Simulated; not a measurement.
# FGa2H3O: what the fields show

Input

```
crystal:
  periodic: [false, false, false]
  atoms:
    - symbol: F
      position_ang: [-1.005714, 0.960705, 0.647011]
    - symbol: Ga
      position_ang: [-0.219848, -0.125142, -0.731462]
    - symbol: Ga
      position_ang: [0.571422, 1.967489, 1.423217]
    - symbol: O
      position_ang: [1.336524, 0.805626, -0.035022]
    - symbol: H
      position_ang: [-0.634277, 0.467407, -2.112250]
    - symbol: H
      position_ang: [-0.229104, -1.606518, -0.246892]
    - symbol: H
      position_ang: [2.250427, 0.718725, -0.333014]
basis:
  gaussian:
    orbitals: def2-TZVPD
hamiltonian:
  xc: {name: PBE0}
output: {forces: true, orbitals: {seedname: orbitals}}
```

Command:

```sh
dft run input.yaml --threads 2 --pin off --max-ram 4350MiB --events-out events.jsonl --progress --plain --runs-dir runs
```

Geometry: r2SCAN-D4/def2-SVP.

Method: isolated molecule in a Gaussian basis; Kohn-Sham density functional theory, functional PBE0.

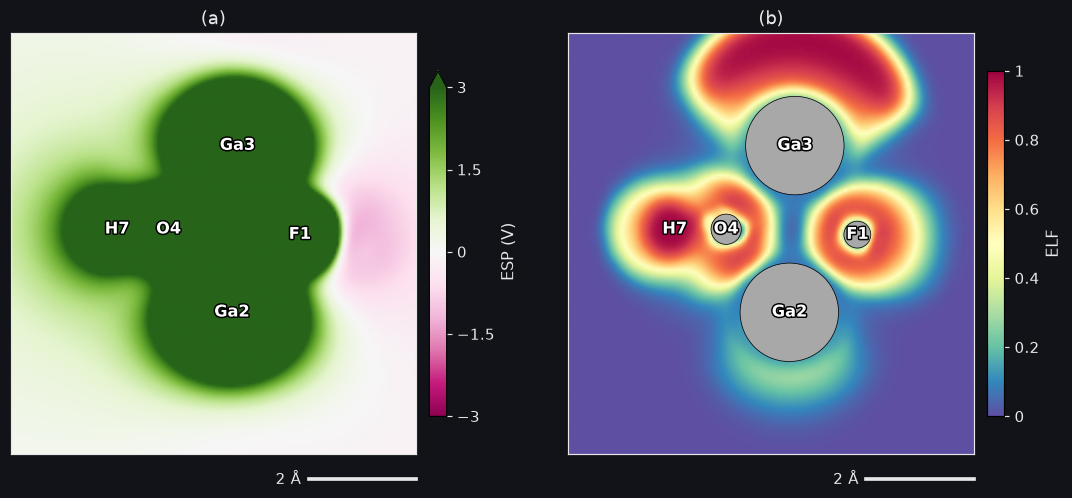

Figure 1. (a) molecular electrostatic potential; (b) electron localisation function on the plane of atoms Ga3, O4 and H7. Grey discs cover the atomic cores in the ELF map.

What do the fields say about this system?

Atoms in the plane: F, Ga, O and H. Ga–F (1.92 Å): the ELF peaks at about 0.85 in the valence shell of F, 0.5 Å from its nucleus, and is about 0.15 at the midpoint. Ga–O (1.94 Å): the ELF peaks at about 0.85 in the valence shell of O, 0.6 Å from its nucleus, and is about 0.25 at the midpoint. O–H (0.97 Å): the ELF climbs to about 1 towards the hydrogen, as it does in any bond to H; an ordinary covalent bond to hydrogen. Ga–O (2.02 Å): the ELF peaks at about 0.85 in the valence shell of O, 0.6 Å from its nucleus, and is about 0.20 at the midpoint. Ga–F (2.03 Å): the ELF peaks at about 0.85 in the valence shell of F, 0.5 Å from its nucleus, and is about 0.15 at the midpoint. The ELF also peaks beside F1, away from the bonds: lone-pair regions. In this plane, outside the dense part of the molecule, the potential is most negative (−1.2 V) near F1.

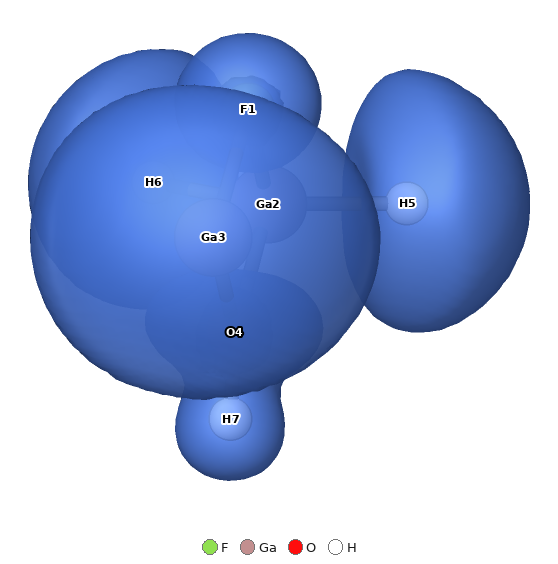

Figure 2. Isosurface of the electron localisation function at 0.75 (blue), seen at an oblique angle. Core shells and regions of very low density are left out.

Where are the electrons localised?

At this value the surface marks out two regions around hydrogen nuclei, one lobe on Ga, pointing away from the bonds (lone pairs), one region wrapped around F (its valence shell) and one joined region spread over several atoms (H, O), in which their bonds and any lone pairs are merged.

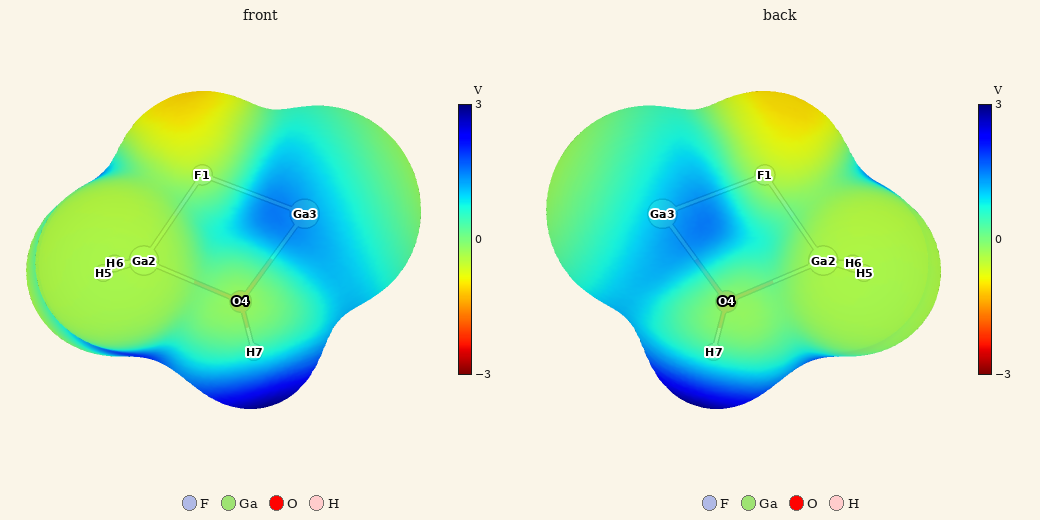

Figure 3. The molecular electrostatic potential painted on the density surface at 0.002 e/bohr³, seen from the front and from behind; the colour scale runs from red (negative) to blue (positive).

Describe the electrostatic potential map.

The most negative region (about −1.1 V, or −25 kcal/mol for a unit charge) lies over F1, the most positive (about +2.9 V, or +67 kcal/mol for a unit charge) over H7.

Timing: the run behind this (7 atoms in its input) took 5.1 s on 2 threads of Intel Xeon 6975P-C (Granite Rapids). The host was shared, and the program was a development build.
